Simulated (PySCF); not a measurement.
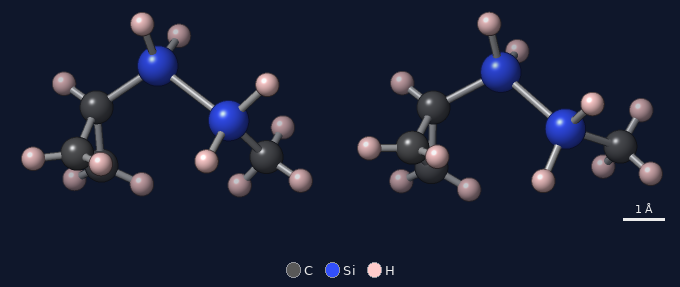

Two geometries of C$_{4}$H$_{12}$Si$_{2}$, drawn at one scale. One is the start of a relaxation, the other its converged end. Style: ball-and-stick. Shown face on.

The calculation used PySCF, PBE0-D3(BJ)/def2-SVP geometry optimisation, gas phase. 

Q: Which geometry has the lower energy?

A: The left one is the relaxed one. The start comes from GFN2-xTB. The largest move after the best rigid fit is that of an H atom, 0.80 Å. Largest moves by element: H 0.80 Å, C 0.43 Å, Si 0.26 Å. Among the contacts that change: Si–Si 2.316 → 2.353 Å, H–Si 1.474 → 1.501 Å, C–H 1.086 → 1.101 Å, C–Si 1.888 → 1.874 Å. Bond angles that change, for instance: Si–Si–H 113.0° → 108.0°, C–Si–H 105.9° → 110.2°, Si–Si–H 114.1° → 110.2°. Among other motions, torsion angles change about Si–Si by about 30°. After 12 geometry steps the energy has fallen by 14.4 kJ/mol. The largest force component goes from 1.1 to 0.012 eV/Å. The forces were under the threshold at step 3 (counted from 0), but the run went on from there.

Time and hardware: the PBE0-D3(BJ)/def2-SVP geometry optimisation behind this (18 atoms in its input) took 3.1 min of wall time on one thread (processor not recorded).
